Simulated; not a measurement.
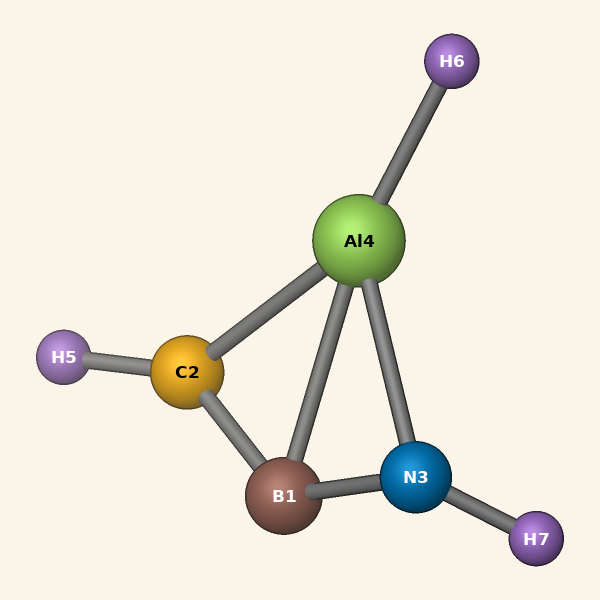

Numbered structure. The computed structure is the end point of a PBE-D4/def2-SVP optimisation. No frequency run is at hand to confirm it as a minimum.

Q: What is the geometry at N3?

A: N3 has 3 neighbours (B1 at 1.39, Al4 at 1.99, H7 at 1.03 Å); the arrangement is trigonal pyramidal.

Q: What is the dihedral angle N3–B1–C2–Al4?

A: 4° in size, that is syn (eclipsed).

The calculation behind this (7 atoms in its input) took 22 s (wall time) on 2 threads of Arm Neoverse V2. The host was shared, so the time is rough. The program was a development build.
